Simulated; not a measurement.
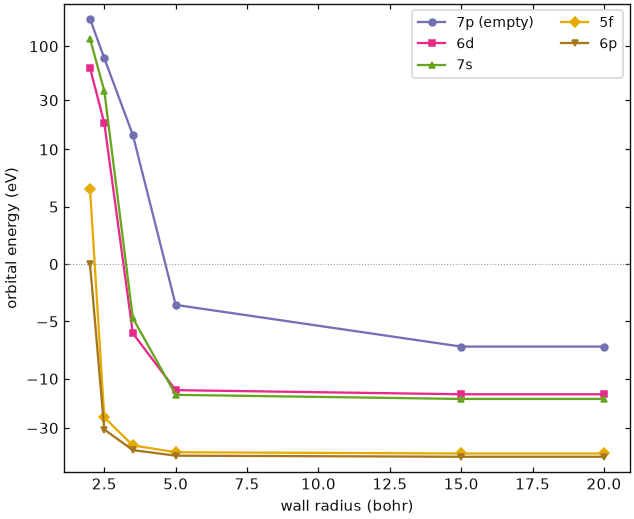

Hs⁺ (Z = 108, 107 electrons); electrons: [Rn] 5f14 6d5 7s2. It is put inside a hard spherical wall of varying radius. Computed with the in-house radial solver: scalar-relativistic Kohn-Sham, PBE, spin-unpolarised, spherical densities, finite nucleus. The plot shows the outer orbital energies, on a scale that is linear within ±10 eV and logarithmic beyond.

**How do the levels move, and do any cross?**

The levels rise as the wall closes in: 6d goes from −14.1 eV at 20 bohr to 61.6 eV at 2 bohr and passes zero between 3.5 and 2.5 bohr. On compression 6d drops below 7s between 5 and 3.5 bohr; the level of higher l rises less. The fastest to rise is 7p (by 191.3 eV), the slowest 6p (by 57.0 eV): the wall presses hardest on the most extended orbitals.

Cost: 6 timed runs behind this took 0.19 to 0.21 s of wall time each (median 0.2 s), on one thread (processor not recorded).
